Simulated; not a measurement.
# Monolayer of SnSe2, 75 atoms

Aim: the perfect cell at several levels of theory (PBEsol, HSE06 and r²SCAN), as the reference that defects and stacks are counted from.

Method: density functional theory, PAW datasets, plane waves.

## Step 1: Starting point

75 atoms (25 Sn, 50 Se); a = 19.007 Å, b = 19.007 Å, c = 18.000 Å, α = 90.00°, β = 90.00°, γ = 120.00°.

Steps to follow: (2) PBEsol single point at the Γ point alone, on 1 × NVIDIA GB300 Max-Q with 8 threads of Arm Neoverse-V2; (3) HSE06 single point at the Γ point alone, on 1 × NVIDIA GB300 Max-Q with 8 threads of Arm Neoverse-V2; (4) r²SCAN single point at the Γ point alone, on 1 × NVIDIA GB300 Max-Q with 8 threads of Arm Neoverse-V2.

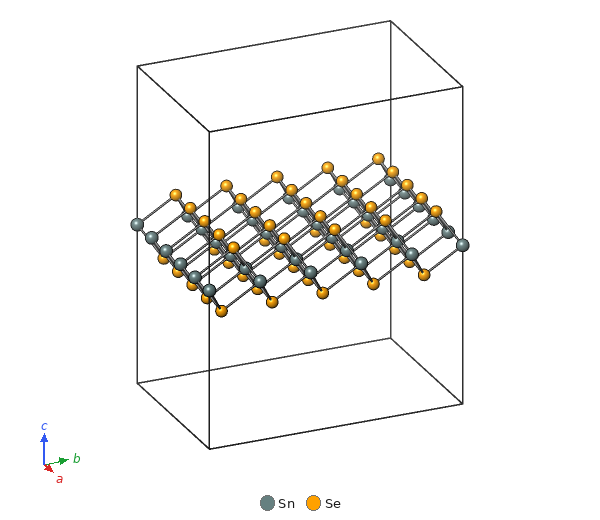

Start, viewed slightly off an axis; tin teal, selenium orange. Atoms on faces are repeated.

## Step 2: Single point with PBEsol

in.yaml reads:

```yaml
crystal:
  lattice:
    - [19.007469, 0.000000, 0.000000]
    - [-9.503735, 16.460952, 0.000000]
    - [0.000000, 0.000000, 18.000000]
  atoms:
    - { symbol: Sn, position: [0.000000, 0.000000, 0.500000] }
    - { symbol: Sn, position: [0.000000, 0.200000, 0.500000] }
    - { symbol: Sn, position: [0.000000, 0.400000, 0.500000] }
    - { symbol: Sn, position: [0.000000, 0.600000, 0.500000] }
    - { symbol: Sn, position: [0.000000, 0.800000, 0.500000] }
    - { symbol: Sn, position: [0.200000, 0.000000, 0.500000] }
    - { symbol: Sn, position: [0.200000, 0.200000, 0.500000] }
    - { symbol: Sn, position: [0.200000, 0.400000, 0.500000] }
    - { symbol: Sn, position: [0.200000, 0.600000, 0.500000] }
    - { symbol: Sn, position: [0.200000, 0.800000, 0.500000] }
    - { symbol: Sn, position: [0.400000, 0.000000, 0.500000] }
    - { symbol: Sn, position: [0.400000, 0.200000, 0.500000] }
    - { symbol: Sn, position: [0.400000, 0.400000, 0.500000] }
    - { symbol: Sn, position: [0.400000, 0.600000, 0.500000] }
    - { symbol: Sn, position: [0.400000, 0.800000, 0.500000] }
    - { symbol: Sn, position: [0.600000, 0.000000, 0.500000] }
    - { symbol: Sn, position: [0.600000, 0.200000, 0.500000] }
    - { symbol: Sn, position: [0.600000, 0.400000, 0.500000] }
    - { symbol: Sn, position: [0.600000, 0.600000, 0.500000] }
    - { symbol: Sn, position: [0.600000, 0.800000, 0.500000] }
    - { symbol: Sn, position: [0.800000, 0.000000, 0.500000] }
    - { symbol: Sn, position: [0.800000, 0.200000, 0.500000] }
    - { symbol: Sn, position: [0.800000, 0.400000, 0.500000] }
    - { symbol: Sn, position: [0.800000, 0.600000, 0.500000] }
    - { symbol: Sn, position: [0.800000, 0.800000, 0.500000] }
    - { symbol: Se, position: [0.066667, 0.133333, 0.588169] }
    - { symbol: Se, position: [0.066667, 0.333333, 0.588169] }
    - { symbol: Se, position: [0.066667, 0.533333, 0.588169] }
    - { symbol: Se, position: [0.066667, 0.733333, 0.588169] }
    - { symbol: Se, position: [0.066667, 0.933333, 0.588169] }
    - { symbol: Se, position: [0.266667, 0.133333, 0.588169] }
    - { symbol: Se, position: [0.266667, 0.333333, 0.588169] }
    - { symbol: Se, position: [0.266667, 0.533333, 0.588169] }
    - { symbol: Se, position: [0.266667, 0.733333, 0.588169] }
    - { symbol: Se, position: [0.266667, 0.933333, 0.588169] }
    - { symbol: Se, position: [0.466667, 0.133333, 0.588169] }
    - { symbol: Se, position: [0.466667, 0.333333, 0.588169] }
    - { symbol: Se, position: [0.466667, 0.533333, 0.588169] }
    - { symbol: Se, position: [0.466667, 0.733333, 0.588169] }
    - { symbol: Se, position: [0.466667, 0.933333, 0.588169] }
    - { symbol: Se, position: [0.666667, 0.133333, 0.588169] }
    - { symbol: Se, position: [0.666667, 0.333333, 0.588169] }
    - { symbol: Se, position: [0.666667, 0.533333, 0.588169] }
    - { symbol: Se, position: [0.666667, 0.733333, 0.588169] }
    - { symbol: Se, position: [0.666667, 0.933333, 0.588169] }
    - { symbol: Se, position: [0.866667, 0.133333, 0.588169] }
    - { symbol: Se, position: [0.866667, 0.333333, 0.588169] }
    - { symbol: Se, position: [0.866667, 0.533333, 0.588169] }
    - { symbol: Se, position: [0.866667, 0.733333, 0.588169] }
    - { symbol: Se, position: [0.866667, 0.933333, 0.588169] }
    - { symbol: Se, position: [0.133333, 0.066667, 0.411831] }
    - { symbol: Se, position: [0.133333, 0.266667, 0.411831] }
    - { symbol: Se, position: [0.133333, 0.466667, 0.411831] }
    - { symbol: Se, position: [0.133333, 0.666667, 0.411831] }
    - { symbol: Se, position: [0.133333, 0.866667, 0.411831] }
    - { symbol: Se, position: [0.333333, 0.066667, 0.411831] }
    - { symbol: Se, position: [0.333333, 0.266667, 0.411831] }
    - { symbol: Se, position: [0.333333, 0.466667, 0.411831] }
    - { symbol: Se, position: [0.333333, 0.666667, 0.411831] }
    - { symbol: Se, position: [0.333333, 0.866667, 0.411831] }
    - { symbol: Se, position: [0.533333, 0.066667, 0.411831] }
    - { symbol: Se, position: [0.533333, 0.266667, 0.411831] }
    - { symbol: Se, position: [0.533333, 0.466667, 0.411831] }
    - { symbol: Se, position: [0.533333, 0.666667, 0.411831] }
    - { symbol: Se, position: [0.533333, 0.866667, 0.411831] }
    - { symbol: Se, position: [0.733333, 0.066667, 0.411831] }
    - { symbol: Se, position: [0.733333, 0.266667, 0.411831] }
    - { symbol: Se, position: [0.733333, 0.466667, 0.411831] }
    - { symbol: Se, position: [0.733333, 0.666667, 0.411831] }
    - { symbol: Se, position: [0.733333, 0.866667, 0.411831] }
    - { symbol: Se, position: [0.933333, 0.066667, 0.411831] }
    - { symbol: Se, position: [0.933333, 0.266667, 0.411831] }
    - { symbol: Se, position: [0.933333, 0.466667, 0.411831] }
    - { symbol: Se, position: [0.933333, 0.666667, 0.411831] }
    - { symbol: Se, position: [0.933333, 0.866667, 0.411831] }
kpoints:
  mp_grid: { grid: [1, 1, 1] }
hamiltonian:
  xc: pbesol
scf:
  occupations: { method: fermi_dirac, width: 0.01 }
output:
  forces: true
  eigenvalues: true
  stress: true
  populations: true
  eigenstates: { kpoints: [[0, 0, 0]], e_range: [-6.0, 6.0], localisation: true }
```

Launch:

```console
dft run in.yaml --threads 8 --pin off --max-ram 118750MiB --runs-dir r --events-out ev --progress --plain --backend cuda --devices 0,
```

From the report of the run (the log itself wasn't saved):

| item | value |
| --- | --- |
| plane waves | 110065 |
| k points | 1 |
| bands | 690 |
| electrons | 1150 |
| SCF iterations | 8 |
| free energy (eV) | -419978.0783 |
| E at zero smearing (eV) | -419978.0783 |
| Fermi energy (eV) | -0.752 |
| largest force (eV/Å) | 0.023 on atom 26 |
| pressure (GPa) | 0.06 |

Run time: 11 s. Hardware: 1 × NVIDIA GB300 Max-Q with 8 threads of Arm Neoverse-V2, shared host; peak host memory 4.9 GiB.

At the Γ point alone the filled levels end at -1.240 eV and the empty ones begin at -0.265 eV, a spacing of 0.98 eV.

The states next to the gap (eigenstates.tsv), from the top filled level:

| level (eV) | spin | filling | atoms sharing it | main element | its share | largest atom |
| --- | --- | --- | --- | --- | --- | --- |
| 0.00 | both | 2.00 | 38.9 | Se | 0.92 | – |
| 0.00 | both | 2.00 | 38.9 | Se | 0.92 | – |
| 0.00 | both | 2.00 | 38.9 | Se | 0.92 | – |
| 0.00 | both | 2.00 | 38.9 | Se | 0.92 | – |
| 0.00 | both | 2.00 | 38.9 | Se | 0.92 | – |
| 0.00 | both | 2.00 | 38.9 | Se | 0.92 | – |
| 0.98 | both | 0.00 | 53.1 | Se | 0.68 | – |
| 0.98 | both | 0.00 | 53.1 | Se | 0.68 | – |

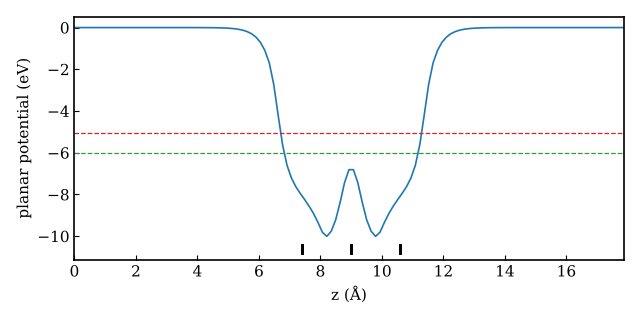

Planar mean of the electrostatic potential energy along c, from the vacuum level; ticks mark the atoms, dashed lines the top filled and lowest empty levels.

The top filled level lies 6.01 eV and the lowest empty level 5.03 eV below the vacuum level.

## Step 3: HSE06 on the same atoms

Changes to in.yaml since step 2:

```diff
@@ -84,3 +84,3 @@
 hamiltonian:
-  xc: pbesol
+  xc: hse06
 scf:
@@ -90,3 +90,2 @@
   eigenvalues: true
-  stress: true
   populations: true
```

Launch:

```console
dft run in.yaml --threads 8 --pin off --max-ram 118750MiB --runs-dir r --events-out ev --progress --plain --backend cuda --devices 0,
```

From the report of the run (the log itself wasn't saved):

| item | value |
| --- | --- |
| plane waves | 110065 |
| k points | 1 |
| bands | 690 |
| electrons | 1150 |
| SCF iterations | 19 |
| outer exchange loops | 3 |
| free energy (eV) | -424261.8964 |
| E at zero smearing (eV) | -424261.8964 |
| Fermi energy (eV) | -0.869 |
| largest force (eV/Å) | 0.198 on atom 26 |

Wall time 4.5 min (1 × NVIDIA GB300 Max-Q with 8 threads of Arm Neoverse-V2, shared host); peak host memory 18 GiB.

Spacing of the frontier levels at the Γ point alone: 1.71 eV (-1.725 to -0.014 eV).

Frontier states and how far they spread:

| level (eV) | spin | filling | atoms sharing it | main element | its share | largest atom |
| --- | --- | --- | --- | --- | --- | --- |
| 0.00 | both | 2.00 | 39.2 | Se | 0.92 | – |
| 0.00 | both | 2.00 | 39.2 | Se | 0.92 | – |
| 0.00 | both | 2.00 | 39.2 | Se | 0.92 | – |
| 0.00 | both | 2.00 | 39.2 | Se | 0.92 | – |
| 0.00 | both | 2.00 | 39.2 | Se | 0.92 | – |
| 0.00 | both | 2.00 | 39.2 | Se | 0.92 | – |
| 1.71 | both | 0.00 | 52.8 | Se | 0.67 | – |
| 1.71 | both | 0.00 | 52.8 | Se | 0.67 | – |

The top filled level lies 6.53 eV and the lowest empty level 4.82 eV below the vacuum level.

## Step 4: r²SCAN single point

Changes to in.yaml since step 3:

```diff
@@ -84,3 +84,3 @@
 hamiltonian:
-  xc: hse06
+  xc: r2scan
 scf:
```

Launch:

```console
dft run in.yaml --threads 8 --pin off --max-ram 118750MiB --runs-dir r --events-out ev --progress --plain --backend cuda --devices 0,
```

The log of this run was not kept. Its report gave:

| item | value |
| --- | --- |
| plane waves | 143015 |
| k points | 1 |
| bands | 690 |
| electrons | 1150 |
| SCF iterations | 8 |
| free energy (eV) | -424902.0762 |
| E at zero smearing (eV) | -424902.0762 |
| Fermi energy (eV) | -0.837 |
| largest force (eV/Å) | 0.047 on atom 26 |

Run time: 20 s. Hardware: 1 × NVIDIA GB300 Max-Q with 8 threads of Arm Neoverse-V2, shared host; peak host memory 12 GiB.

At the Γ point alone the filled levels end at -1.504 eV and the empty ones begin at -0.171 eV, a spacing of 1.33 eV.

The states next to the gap (eigenstates.tsv), from the top filled level:

| level (eV) | spin | filling | atoms sharing it | main element | its share | largest atom |
| --- | --- | --- | --- | --- | --- | --- |
| 0.00 | both | 2.00 | 39.0 | Se | 0.92 | – |
| 0.00 | both | 2.00 | 39.0 | Se | 0.92 | – |
| 1.33 | both | 0.00 | 53.0 | Se | 0.67 | – |
| 1.33 | both | 0.00 | 53.0 | Se | 0.67 | – |
| 1.33 | both | 0.00 | 53.0 | Se | 0.67 | – |
| 1.33 | both | 0.00 | 53.0 | Se | 0.67 | – |
| 1.33 | both | 0.00 | 53.0 | Se | 0.67 | – |
| 1.33 | both | 0.00 | 53.1 | Se | 0.67 | – |

The top filled level lies 6.31 eV and the lowest empty level 4.97 eV below the vacuum level.

## Step 5: What came out

| level | time | top filled to lowest empty (eV) | top filled below vacuum (eV) | energy (eV/atom) | pressure (GPa) |
| --- | --- | --- | --- | --- | --- |
| PBEsol | 11 s (GPU) | 0.98 | 6.01 | -5599.7077 | 0.06 |
| HSE06 | 4.5 min (GPU) | 1.71 | 6.53 | -5656.8253 | - |
| r²SCAN | 20 s (GPU) | 1.33 | 6.31 | -5665.3610 | - |

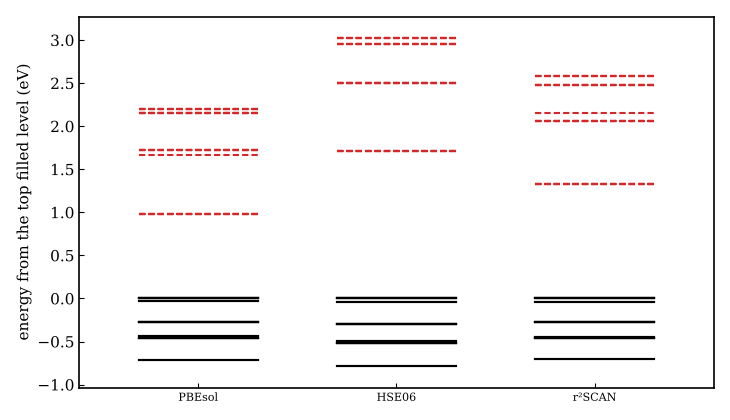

Levels near the gap by PBEsol, HSE06, r²SCAN: filled black, empty red and dashed.

At the same k points, PBEsol gives a spacing 0.74 eV smaller and r²SCAN gives a spacing 0.38 eV smaller than the 1.71 eV of HSE06. The price of HSE06 is about 25 times the time of PBEsol here. Spin–orbit coupling is left out, which matters for the band edges of the heavier elements here. With one k point the spacing samples only the states that fold onto it, so it can exceed the gap over the zone.
